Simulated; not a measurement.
# GaN (F-43m) under biaxial strain in the (001) plane, part 2 of 3

Wanted: the shifts of the zone-centre modes of GaN (F-43m) with strain.

DFT LDA, scalar-relativistic, plane waves, PAW; PAW set soft_1.

So far. Step 3 (Tight relaxation): The forces vanish by symmetry and the pressure is -0.001 GPa, within the tolerances set. The cell now holds 11.05 Å³/atom.

## 4. Modes at rest

The modes at rest are the reference of the series, and the response to a field gives the dielectric tensor and the Born charges.

Input file input.yaml:

```yaml
crystal:
  lattice:
    - [0.0, 2.227602511, 2.227602511]
    - [2.227602511, 0.0, 2.227602511]
    - [2.227602511, 2.227602511, 0.0]
  atoms:
    - { symbol: "N", position: [0.25, 0.25, 0.25] }
    - { symbol: Ga, position: [0.0, 0.0, 0.0] }
kpoints:
  mp_grid: { grid: [12, 12, 12] }
hamiltonian:
  xc: lda
  pseudopotentials: { kind: paw, paw: { folder: soft_1 }, xc_functional: pbe }
scf:
  occupations: { method: fixed }
output:
  eigenvalues: true
phonons:
  method: dfpt
  dielectric: true
  rigid_motions: translations
```

Started as:

```sh
> dft run input.yaml --threads 4 --pin off --max-ram 10240MiB --backend cpu --events-out ev --progress --plain --runs-dir out
```

Numbers of over 12 decimals in the logs are rounded to 6 here.

What it wrote:

```text
[...]
Crystal: 2 atoms, lattice volume = 22.108 Å³
Basis set: ecut = 420 eV, 411 PW (Γ), exchange–correlation on 48×48×48 points (8 copies of the dense FFT grid, shifted against one another)
Bands: 13, of which v1, the nominal top of the filled ones, is band 9 counted from 1 (8 counted from 0)
Symmetry: 24 space group operations
k-points: 280 of 1728 (irreducible under 4 space group operations, time reversal used)
[...]
SCF iter   1: F=—  HF=-4082.731356 eV  |F-HF|=—  |Δ(HF+E_count)|=         —  Δρ=1.07e-1  dr2=2.22e0  ethr=3.10e-3  ⟨swp⟩=4.0  Hψ=16107  notcnv=0  defer=373
[...]
SCF iter   8: F=-4082.087849 eV  HF=-4082.087849 eV  |F-HF|=6.46e-11  |Δ(HF+E_count)|=   1.81e-9  Δρ=7.47e-7  dr2=7.39e-11  ethr=1.00e-12  ⟨swp⟩=5.6  Hψ=22404  notcnv=0
SCF 1 converged in 8 iterations: F = -4082.087849 eV  dr2 = 7.39e-11
[...]
NSCF: frozen V_eff on 1 k-points
DFPT response loops at Γ: preconditioner auto → none (the input reference at scf.mixing.eps_inf says where Resta's filter doesn't serve); β = 0.50; Broyden in place of MSR1
── the response to a field inside a basis, on 12×12×12 k-points: an SCF that follows is theirs, and a resumed run solves both again ──
Bands: 10, of which v1, the nominal top of the filled ones, is band 9 counted from 1 (8 counted from 0)
k-points: 182 of 1728 (irreducible under 6 space group operations, time reversal used)
[...]
Eigensolver: Dense (182 Hₖ)
SCF iter   1: F=—  HF=-4082.089891 eV  |F-HF|=—  |Δ(HF+E_count)|=         —  Δρ=4.98e-4  dr2=9.51e-6  ethr=1.00e-1
[...]
SCF iter   4: F=-4082.089890 eV  HF=-4082.089890 eV  |F-HF|=5.46e-9  |Δ(HF+E_count)|=   1.03e-6  Δρ=1.35e-5  dr2=1.52e-8  ethr=1.31e-8
SCF 1 converged in 4 iterations: F = -4082.089890 eV  dr2 = 1.52e-8
[...]
SCF converged after 8 iterations
Free energy (F): -4082.087849 eV
[...]
Internal energy: -4082.087849 eV  (E = F + TS)
E sigma→0 (E₀):  -4082.087849 eV
Fermi energy:    9.805449 eV
[...]
--- Band table (eV; the first three rows and the last of 280) ---
  k-point 0: bands = [... 5 lower, -3.4683, 9.8054, 9.8054, 9.8054, 11.7667, 20.1474, 20.1474, 20.1474]
  k-point 1: bands = [... 5 lower, -3.4695, 8.9955, 9.7252, 9.7252, 12.3903, 19.7771, 20.2706, 20.2706]
  k-point 2: bands = [... 5 lower, -3.4701, 7.5114, 9.5173, 9.5173, 13.3165, 19.0935, 20.5188, 20.5188]
  k-point 279: bands = [... 5 lower, -1.2721, 3.8936, 5.9120, 5.9422, 15.9946, 18.3826, 20.2309, 20.8609]
--- Phonons (Γ-DFPT): 2 representative perturbations + reference, on 280 of 1728 k-points (Σ response iterations 6) ---
  k mesh reduced under 4 symmetry operations, with k and −k counted as one. Each operation leaves every solved perturbation unchanged. A smaller set is not considered because the run solves the response to a homogeneous field
  ASR residual: 3.832e-4 → 0.000e0 eV/Å²; symmetrization residual: 1.192e-6 eV/Å²
  ASR residual per site (eV/Å²): 3.83e-4 3.41e-4
  Γ frequencies (cm⁻¹): 0.00 0.00 0.00 552.51 552.51 552.51
  ε∞ (high-frequency dielectric tensor):
        5.757675     0.000000     0.000000
        0.000000     5.757675     0.000000
        0.000000     0.000000     5.757675
  ε⁰ (static dielectric tensor: ions relaxed, cell fixed):
       10.087917     0.000000    -0.000000
        0.000000    10.087917     0.000000
       -0.000000     0.000000    10.087917
  ε⁰ − ε∞ (ionic part):
        4.330243     0.000000    -0.000000
        0.000000     4.330243     0.000000
       -0.000000     0.000000     4.330243
  softest optical mode at Γ: 552.51 cm⁻¹; the repairs (sum rule, projections) moved no ω² at Γ by more than (2.75 cm⁻¹)²
  Born effective charges Z* (e; rows j = field, columns β = displacement):
    site 0:
        -2.63196    0.00000    0.00000
        -0.00000   -2.63196   -0.00000
         0.00000   -0.00000   -2.63196
    site 1:
         2.63196   -0.00000   -0.00000
         0.00000    2.63196    0.00000
        -0.00000    0.00000    2.63196
  Z* charge neutrality: 1.742e-4 e pre-enforcement
  solved inside a basis spanned on kpoints, on 12×12×12 k-points, its susceptibility summed on 16×16×16: ε∞ is read to err by 1.5e-2, Z* by 1.3e-2 e (field_mesh: kpoints solves on kpoints); Z* is corrected for what the basis lacks
  optical modes at Γ without the LO–TO term, one row a degenerate level:
      ω (cm⁻¹)  modes    IR ((D/Å)²/amu)
        552.51      3            41.1057
  optical modes at Γ + LO–TO along q̂ = [1.0000, 0.0000, 0.0000]:
      ω (cm⁻¹)  modes    IR ((D/Å)²/amu)
        552.51      2            27.4038
        731.34      1            13.7019
  optical modes at Γ + LO–TO along q̂ = [0.0000, 1.0000, 0.0000]:
      ω (cm⁻¹)  modes    IR ((D/Å)²/amu)
        552.51      2            27.4038
        731.34      1            13.7019
  optical modes at Γ + LO–TO along q̂ = [0.0000, 0.0000, 1.0000]:
      ω (cm⁻¹)  modes    IR ((D/Å)²/amu)
        552.51      2            27.4038
        731.34      1            13.7019
```

It took 28 s on 4 threads of Intel Xeon at 2.70GHz, shared host; peak memory 0.67 GiB; 94 s of CPU time.

The column dr2 measures how far the density is from self-consistency, as an energy; F and HF (Harris–Foulkes) agree once it is small.

Numbers from this step:

* sum-rule residual before enforcement: 3.83e-4 eV/Å²
* miss of the charge sum rule: 1.74e-4 e
* estimated error of the dielectric tensor: 0.01491
* estimated error of the Born charges: 0.01347 e
* point group: -43m
* highest optical mode at the zone centre (no LO-TO term): 552.5 cm⁻¹
* lowest optical zone-centre mode: 552.5 cm⁻¹
* mean high-frequency dielectric constant: 5.758
* largest Born charge (third of the trace): -2.632 e
* mean static dielectric constant: 10.09
* top of the zone-centre spectrum with the field: 731.3 cm⁻¹

Without the LO-TO term. Patterns of degenerate modes are one choice out of their space. The modes at Γ (shares of kinetic energy by element, %):

```
mode  frequency (cm⁻¹)  symmetry  N %  Ga %
   1               0.0  acoustic   17    83
   2               0.0  acoustic   17    83
   3               0.0  acoustic   17    83
   4             552.5        T2   83    17
   5             552.5        T2   83    17
   6             552.5        T2   83    17
```

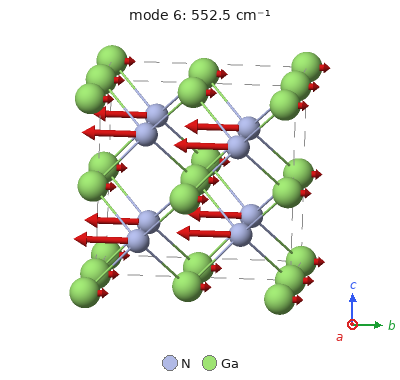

Displacement patterns of mode 6 at Γ; arrows are exaggerated. Bonds to atoms that aren't drawn are left out. 2×1×1 conventional cells are drawn. Some periodic images of atoms are drawn too.

Optical modes at the zone centre, without and with the macroscopic field of the longitudinal modes; each column is sorted by frequency, so a row need not hold one and the same mode. Modes with and without the field, by row:

```
rank among optical modes  no field (cm⁻¹)  q along (1, 0, 0) (cm⁻¹)
                       1            552.5                     552.5
                       2            552.5                     552.5
                       3            552.5                     731.3
```

Born charge (rows field, columns displacement) (e), principal values of the symmetric part by kind of site:

```
atom  atoms with these values    low  middle   high   mean
  N1                        1  -2.63   -2.63  -2.63  -2.63
 Ga2                        1   2.63    2.63   2.63   2.63
```

In full for Ga2:

```
2.63 0.00 0.00
0.00 2.63 0.00
0.00 0.00 2.63
```

High-frequency dielectric tensor:

```
5.76 0.00 0.00
0.00 5.76 0.00
0.00 0.00 5.76
```

Static dielectric tensor (ions relaxed, fixed cell):

```
10.09  0.00  0.00
 0.00 10.09  0.00
 0.00  0.00 10.09
```

Transverse modes. Lines of the infrared spectrum (strongest = 100):

```
position (cm⁻¹)  label  relative intensity
            552     T2                 100
```

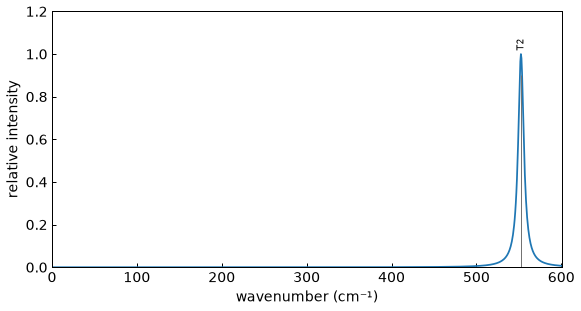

The infrared spectrum, broadened with Lorentzians of width 8 cm⁻¹; bars mark the lines.

Before it was imposed, the acoustic sum rule was missed by 3.8e-4 eV/Å² and the charge sum rule by 1.7e-4 e. Small misses are needed for a sound result but don't prove that mesh and cutoff are converged. The lowest optical mode is real, 553 cm⁻¹.

## 5. A member of the series: biaxial strain of +4 % in the (001) plane

The cell takes a biaxial strain of +4 % in the (001) plane. The strained lengths are held, while the rest of the cell and the atoms relax.

input.yaml, the sections that differ from step 4:

```yaml
crystal:
  lattice:
    - [0.0, 2.3167066114, 2.1513456597]
    - [2.3167066114, 0.0, 2.1513456597]
    - [2.3167066114, 2.3167066114, 0.0]
  atoms:
    - { symbol: "N", position: [0.25, 0.25, 0.25] }
    - { symbol: Ga, position: [0.0, 0.0, 0.0] }
  conventional_axes: [[-1, 1, 1], [1, -1, 1], [1, 1, -1]]
output:
  forces: true
  stress: true
  eigenvalues: true
relax:
  adjacent_minimum: "off"
  f_tol: 0.001
  max_steps: 60
  cell: { stress_tol: 0.01, fix: [a, b, gamma] }
# kpoints, hamiltonian, scf: as in step 4
# phonons: removed
```

What it wrote:

```text
[...]
Crystal: 2 atoms, lattice volume = 23.093 Å³
Basis set: ecut = 420 eV, 459 PW (Γ)
Bands: 13, of which v1, the nominal top of the filled ones, is band 9 counted from 1 (8 counted from 0)
Symmetry: 8 space group operations
[...]
k-points: 163 of 1728 (time reversal used)
[...]
k-point 162: bands = [... 5 lower, -1.7506, 3.7540, 6.1664, 6.1664, 12.2792, 14.8729, 21.6571, 22.7982]
--- Relaxed structure (4 steps of the walk, 4 accepted, 2 SCFs on fresh bases) ---
[...]
cell:  # Å, volume = 22.8055 Å³
    - [7.435648862448535e-19, 2.3167066114, 2.124556]
    - [2.3167066114, 0, 2.124556]
    - [2.3167066114, 2.3167066114, 8.007182296351941e-19]
  atoms:
    - { symbol: N, position: [0.25, 0.25, 0.25] }
    - { symbol: Ga, position: [0, 0, 0] }
[key lines of the parts left out:]
SCF converged after 5 iterations
Free energy (F): -4082.032801 eV
Fermi energy:    9.555654 eV
P = ⅓ Tr σ = -6.3847 GPa (-63.847 kbar)
```

Wall time 16 s (4 threads); peak memory 0.42 GiB.

Step by step:

```
step  energy less that of the first step (eV)  largest force component (eV/Å)  pressure (GPa)  volume (Å³)
   1                                   0.0000                          0.0000           -8.37        23.09
   2                                  -0.0024                          0.0000           -7.17        22.92
   3                                  -0.0030                          0.0000           -6.39        22.81
  4*                                  -0.0024                          0.0000           -6.43        22.81
   5                                  -0.0024                          0.0000           -6.38        22.81
  6*                                  -0.0024                          0.0000           -6.38        22.81
```

Relaxation steps marked * repeat the geometry before them on a plane-wave basis chosen anew for their cell, so energy and pressure can jump there.

Forces are held to the 8 operations that the run works with; a distortion that breaks them can't arise in this run.

```
conventional cell, symmetrised  before  after  change
                         a (Å)   3.276  3.276  -0.0 %
                         b (Å)   3.276  3.276  -0.0 %
                         c (Å)   4.303  4.249  -1.2 %
              volume (Å³/atom)   11.55  11.40  -1.2 %
```

Final coordinates:

```xyz
2
Lattice="0.0000 2.3167 2.1246 2.3167 0.0000 2.1246 2.3167 2.3167 0.0000" Properties=species:S:1:pos:R:3 pbc="T T T"
N     1.1584    1.1584    1.0623
Ga    0.0000    0.0000    0.0000
```

This step gave:

| Item | Value |
| --- | --- |
| pressure | -6.385 GPa |
| gap on the k-mesh | 1.510 eV |
| volume per atom | 11.40 Å³ |

The forces vanish by symmetry.

## 6. Modes of this member: biaxial strain of +4 % in the (001) plane

The zone-centre modes follow for biaxial strain of +4 % in the (001) plane, with the response to a field.

input.yaml, the sections that differ from step 5:

```yaml
crystal:
  lattice:
    - [0.0, 2.3167066114, 2.1245559113]
    - [2.3167066114, 0.0, 2.1245559113]
    - [2.3167066114, 2.3167066114, 0.0]
  atoms:
    - { symbol: "N", position: [0.25, 0.25, 0.25] }
    - { symbol: Ga, position: [0.0, 0.0, 0.0] }
output:
  eigenvalues: true
phonons:
  method: dfpt
  dielectric: true
  rigid_motions: translations
# kpoints, hamiltonian, scf: as in step 5
# relax: removed
```

What it wrote:

```text
[...]
Crystal: 2 atoms, lattice volume = 22.806 Å³
Basis set: ecut = 420 eV, 451 PW (Γ), exchange–correlation on 48×48×48 points (8 copies of the dense FFT grid, shifted against one another)
Bands: 13, of which v1, the nominal top of the filled ones, is band 9 counted from 1 (8 counted from 0)
Symmetry: 8 space group operations
k-points: 868 of 1728 (irreducible under 1 space group operation, time reversal used)
[...]
SCF iter   1: F=—  HF=-4082.629535 eV  |F-HF|=—  |Δ(HF+E_count)|=         —  Δρ=1.02e-1  dr2=2.07e0  ethr=3.10e-3  ⟨swp⟩=4.0  Hψ=50443  notcnv=0  defer=1253
[...]
SCF iter   9: F=-4082.032801 eV  HF=-4082.032801 eV  |F-HF|=0.00e0  |Δ(HF+E_count)|=  2.86e-11  Δρ=5.47e-8  dr2=5.82e-13  ethr=1.00e-12  ⟨swp⟩=6.0  Hψ=58759  notcnv=0
SCF 1 converged in 9 iterations: F = -4082.032801 eV  dr2 = 5.82e-13
[...]
Bands: 10, of which v1, the nominal top of the filled ones, is band 9 counted from 1 (8 counted from 0)
k-points: 468 of 1728 (irreducible under 2 space group operations, time reversal used)
[...]
Eigensolver: Dense (468 Hₖ)
SCF iter   1: F=—  HF=-4082.035009 eV  |F-HF|=—  |Δ(HF+E_count)|=         —  Δρ=4.92e-4  dr2=9.65e-6  ethr=1.00e-1
[...]
SCF iter   4: F=-4082.035008 eV  HF=-4082.035008 eV  |F-HF|=7.45e-9  |Δ(HF+E_count)|=   1.11e-6  Δρ=1.40e-5  dr2=1.79e-8  ethr=1.46e-8
SCF 1 converged in 4 iterations: F = -4082.035008 eV  dr2 = 1.79e-8
[...]
WARN: field response: ε∞ stands inside a basis, on 12×12×12 points; the force constants stand on the 12×12×12 k-mesh, whose period is 13.25 times the interband length at k = (0.0000, 0.0000, 0.0000), direct gap 1.510 eV, under 14: take them and everything formed from them as unconverged, and compare with a denser kpoints.mp_grid
SCF converged after 9 iterations
Free energy (F): -4082.032801 eV
[...]
Internal energy: -4082.032801 eV  (E = F + TS)
E sigma→0 (E₀):  -4082.032801 eV
Fermi energy:    9.555654 eV
[...]
--- Band table (eV; the first three rows and the last of 868) ---
  k-point 0: bands = [... 5 lower, -3.9540, 9.2049, 9.2049, 9.5557, 11.0657, 19.3609, 19.6059, 19.6059]
  k-point 1: bands = [... 5 lower, -3.9555, 8.4778, 9.1150, 9.3920, 11.7225, 19.0178, 19.6757, 19.6995]
  k-point 2: bands = [... 5 lower, -3.9552, 7.0382, 8.8801, 9.2150, 12.6515, 18.2795, 19.7493, 20.0749]
  k-point 867: bands = [... 5 lower, -2.5537, 2.2115, 8.0421, 8.6396, 13.7146, 17.9746, 18.9414, 20.4133]
[...]
k mesh reduced under 1 symmetry operation, with k and −k counted as one. Each operation leaves every solved perturbation unchanged. A smaller set is not considered because the run solves the response to a homogeneous field
  ASR residual: 2.226e-5 → 0.000e0 eV/Å²; symmetrization residual: 2.555e-6 eV/Å²
  ASR residual per site (eV/Å²): 2.23e-5 1.93e-5
  Γ frequencies (cm⁻¹): 0.00 0.00 0.00 506.87 528.66 528.66
  ε∞ (high-frequency dielectric tensor):
        6.059636     0.000000     0.000000
        0.000000     6.059636     0.000000
        0.000000     0.000000     5.938566
  ε⁰ (static dielectric tensor: ions relaxed, cell fixed):
       10.952598     0.000000     0.000000
        0.000000    10.952598    -0.000000
        0.000000    -0.000000    10.644802
  ε⁰ − ε∞ (ionic part):
        4.892961     0.000000     0.000000
        0.000000     4.892961    -0.000000
        0.000000    -0.000000     4.706236
[...]
Born effective charges Z* (e; rows j = field, columns β = displacement):
    site 0:
        -2.71887   -0.00000   -0.00000
        -0.00000   -2.71887   -0.00000
         0.00000   -0.00000   -2.55661
    site 1:
         2.71887    0.00000    0.00000
         0.00000    2.71887    0.00000
         0.00000    0.00000    2.55661
  Z* charge neutrality: 6.306e-4 e pre-enforcement
[...]
optical modes at Γ without the LO–TO term, one row a degenerate level:
      ω (cm⁻¹)  modes    IR ((D/Å)²/amu)
        506.87      1            12.9286
        528.66      2            29.2434
  optical modes at Γ + LO–TO along q̂ = [1.0000, 0.0000, 0.0000]:
      ω (cm⁻¹)  modes    IR ((D/Å)²/amu)
        506.87      1            12.9286
        528.66      1            14.6217
        710.74      1            14.6217
  optical modes at Γ + LO–TO along q̂ = [0.0000, 1.0000, 0.0000]:
      ω (cm⁻¹)  modes    IR ((D/Å)²/amu)
        506.87      1            12.9286
        528.66      1            14.6217
        710.74      1            14.6217
  optical modes at Γ + LO–TO along q̂ = [0.0000, 0.0000, 1.0000]:
      ω (cm⁻¹)  modes    IR ((D/Å)²/amu)
        528.66      2            29.2434
        678.62      1            12.9286
```

Run time: 85 s. Hardware: 4 threads; peak memory 1.3 GiB; 4.9 min of CPU time.

This step gave:

* sum-rule residual before enforcement: 2.23e-5 eV/Å²
* miss of the charge sum rule: 6.31e-4 e
* estimated error of the dielectric tensor: 0.01762
* estimated error of the Born charges: 0.01429 e
* point group: -42m
* highest optical mode at the zone centre (no LO-TO term): 528.7 cm⁻¹
* lowest optical zone-centre mode: 506.9 cm⁻¹
* mean high-frequency dielectric constant: 6.019
* largest Born charge (third of the trace): -2.665 e
* mean static dielectric constant: 10.85
* top of the zone-centre spectrum with the field: 710.7 cm⁻¹

Without the LO-TO term. Patterns of degenerate modes are one choice out of their space. The modes at Γ (shares of kinetic energy by element, %):

```
mode  frequency (cm⁻¹)  symmetry  N %  Ga %
   1               0.0  acoustic   17    83
   2               0.0  acoustic   17    83
   3               0.0  acoustic   17    83
   4             506.9        B2   83    17
   5             528.7         E   83    17
   6             528.7         E   83    17
```

Transverse modes. Infrared lines, with heights relative to the strongest:

```
position (cm⁻¹)  label  relative intensity
            507     B2                  44
            529      E                 100
```

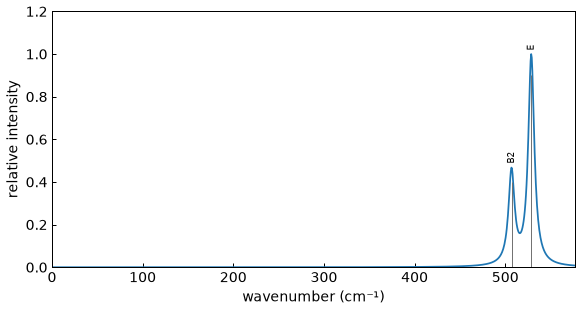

The infrared spectrum, broadened with Lorentzians of width 8 cm⁻¹; bars mark the lines.

Without the LO-TO term the lowest optical mode is real, 507 cm⁻¹, and the highest lies at 528.7 cm⁻¹.

The log warns of the k mesh: “the force constants stand on the 12×12×12 k-mesh, whose period is 13.25 times the interband length at k = (0.0000, 0.0000, 0.0000), direct gap 1.510 eV, under 14: take them and everything formed from them as unconverged”. So the frequencies of this run count as unconverged too.

[end of part 2 of 3]

[Logs are printed without paths, hosts, clocks, repeated set-up lines and the standing remarks that a program may print on its own settings, such as how far it seeks lower states.]

[Hosts, paths, dates, database ids (printed as entryN), source tags and the programs' standing remarks are cut or masked in the printed files.]
